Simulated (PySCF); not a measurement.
**PH (SMILES [PH]): UB3LYP/6-31G(d) (spherical functions)**

What is the energy change on altering one bond length of PH at UB3LYP/6-31G* (spherical functions)? Input form: a Python script.

The results are computed with PySCF 2.14.0.

6 further runs of the same task are left out: 6 set aside as unsound or not needed. Runs told in other sessions of the task aren't counted.

## Step 1: The structure to begin with

The species is PH (2 atoms), meant as a triplet with charge 0. As SMILES, `[PH]`. The shape is that of a GFN2-xTB optimisation.

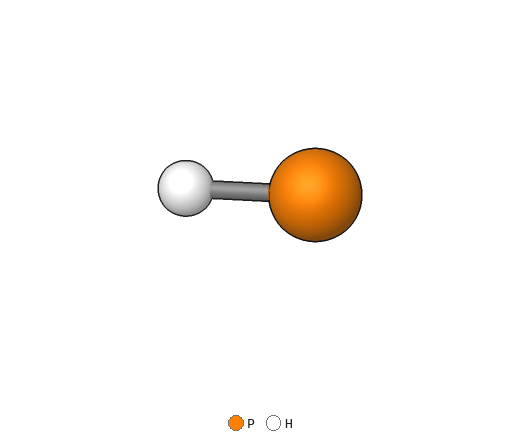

The structure, seen from a chosen angle (phosphorus orange, hydrogen white).

## Step 2: A single-point energy at UB3LYP/6-31G(d) (spherical functions)

The input, job.py:

```python
# HP
from pyscf import gto, dft

system = gto.Mole()
system.atom = '''
P      0.000000     0.000000     0.000000
H      0.000000     0.000000     2.643859
'''
system.basis = '6-31g*'
system.max_memory = 1860
system.unit = 'bohr'
system.verbose = 3
system.spin = 2
system.build()

ks = dft.UKS(system, xc='b3lyp')
ks.conv_tol = 1e-10
ks.grids.level = 5
ks.kernel()
if not ks.converged:
    ks = ks.newton().run(ks.mo_coeff, ks.mo_occ)

etot = ks.e_tot
print('E = %.10f Eh' % etot)
```

Started as:

```console
$ OMP_NUM_THREADS=1 python job.py
```

Log:

```text
WARN: HOMO -0.201965039769129 >= LUMO -0.201965039769131

converged SCF energy = -341.874019764723  <S^2> = 2.0048145  2S+1 = 3.003208
E = -341.8740197647 Eh
```

It took 1.9 s on 1 thread of Arm Neoverse V1, shared host; peak memory 0.18 GiB.

## Step 3: The distorted shape at the same level

The input, input.py:

```python
from pyscf import gto, dft

molecule = gto.M(
    atom='P 0.000000 0.000000 -0.209830; H 0.000000 0.000000 1.399070',
    spin=2,
    max_memory=1860,
    basis='6-31g*',
    verbose=3,
)

mf = dft.UKS(molecule, xc='b3lyp')
mf.grids.level = 5
mf.conv_tol = 1e-10
mf.kernel()
if not mf.converged:
    mf = mf.newton().run(mf.mo_coeff, mf.mo_occ)

e_final = mf.e_tot
print('Final energy', e_final)
```

Started as:

```console
$ OMP_NUM_THREADS=1 python input.py
```

Log:

```text
WARN: HOMO -0.198007948257526 >= LUMO -0.198007948257527

converged SCF energy = -341.866336207366  <S^2> = 2.0054258  2S+1 = 3.003615
Final energy -341.86633620736586
```

Wall time 2.1 s (1 thread of Arm Neoverse V1, shared host); peak memory 0.18 GiB.

## Step 4: Summary of results

At UB3LYP/6-31G* (spherical functions):

| quantity | value |
| --- | --- |
| first shape: total energy | -341.87402 Eh |
| first shape: dipole moment | 0.72 D |
| first shape: HOMO energy (highest over α and β) | -6.92 eV |
| first shape: LUMO energy (lowest over α and β) | -3.20 eV |
| first shape: ⟨S²⟩ | 2.005 |
| distorted shape: total energy | -341.86634 Eh |
| distorted shape: dipole moment | 0.33 D |
| distorted shape: HOMO energy (highest over α and β) | -6.99 eV |
| distorted shape: LUMO energy (lowest over α and β) | -3.26 eV |
| distorted shape: ⟨S²⟩ | 2.005 |
| energy change with the P1–H2 bond stretched from 1.399 to 1.609 Å | 0.209 eV |

**Reading.** With the P1–H2 bond stretched from 1.399 to 1.609 Å the energy rises by 0.21 eV (20.2 kJ/mol). The first shape isn't relaxed at this level, so the change isn't measured from a minimum.
